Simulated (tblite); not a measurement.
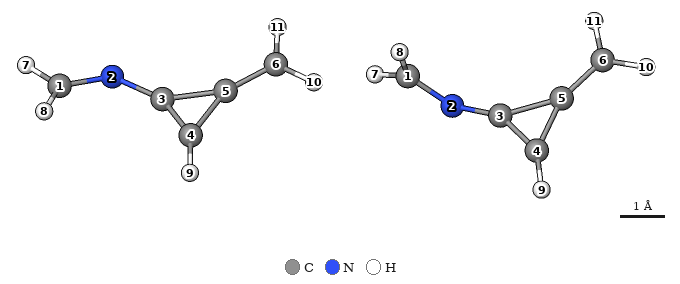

Two geometries of C₅H₅N, drawn at one scale. One is the start of a relaxation, the other its converged end. A ball-and-stick model, seen from a free direction.

Computed with GFN2-xTB geometry optimisation, gas phase (tblite). 

### Which geometry has the lower energy?

The right one is the relaxed one. The atom that moves furthest after the best rigid fit is H8 (1.41 Å). By element the largest moves are H 1.41 Å, N 0.68 Å, C 0.39 Å. Some distances before and after: N2–C3 1.415 → 1.305 Å, C4–C5 1.451 → 1.426 Å, C4–H9 1.083 → 1.061 Å, C1–H8 1.071 → 1.089 Å. Bond angles that change, for instance: C1–N2–C3 127.2° → 134.0°, C3–C5–C6 154.6° → 148.2°, H10–C6–H11 123.5° → 117.3°. The energy falls by 10.3 kcal/mol in 83 geometry steps.
